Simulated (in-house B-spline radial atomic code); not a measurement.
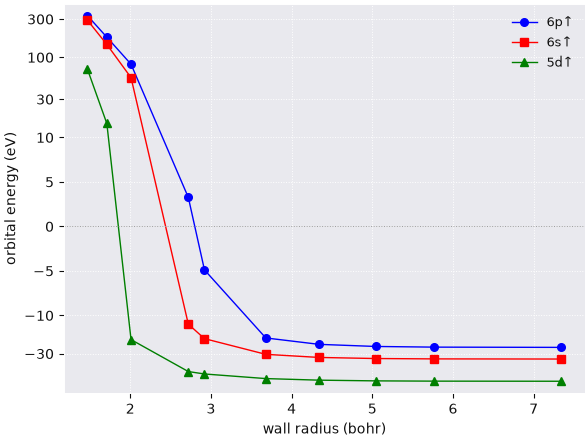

The At²⁺ ion in the configuration [Xe] 4f14 5d10 6s2 6p3 (high spin). It is put inside a hard spherical wall of varying radius. Computed with an in-house B-spline radial code: non-relativistic PBE0, spin-polarised, spherical fractional occupations, point nucleus, hard spherical wall, basis-set limit. The plot shows the outer orbital energies (spin up), on a scale that is linear within ±10 eV and logarithmic beyond.

Q: How do the levels move, and do any cross?

A: The levels rise as the wall closes in: 6p↑ goes from −25.0 eV at 7.34 bohr to 330.8 eV at 1.47 bohr and passes zero between 2.92 and 2.72 bohr. No two of the levels drawn cross. The fastest to rise is 6p↑ (by 355.9 eV), the slowest 5d↑ (by 137.2 eV): the wall presses hardest on the most extended orbitals.

Timing: 10 timed runs behind this needed 0.19 to 0.25 s of wall time each (median 0.22 s), on one thread (processor not recorded).
